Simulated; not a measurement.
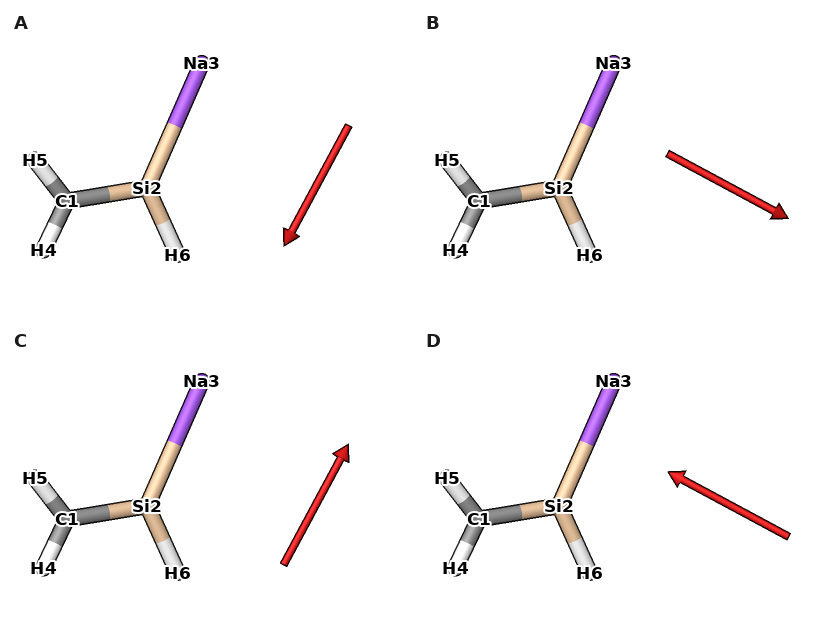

The same molecule four times, each with an arrow. The computed structure is the end point of a PBE0-D4/def2-TZVP optimisation. No frequency run is at hand to confirm it as a minimum. Level of theory: RKS PBE0-D4/def2-TZVP.

Which arrow points along the dipole moment, from the negative to the positive end?

Answer. C. The dipole moment is 8.39 D; it points from the side of H4 to the side of Na3 (the outermost atoms at the two ends).

Timing: the PBE0-D4/def2-TZVP relaxation behind this (6 atoms in its input) took 26 s of wall time on 2 threads of Arm Neoverse V1. The host was shared, and the program was a development build.
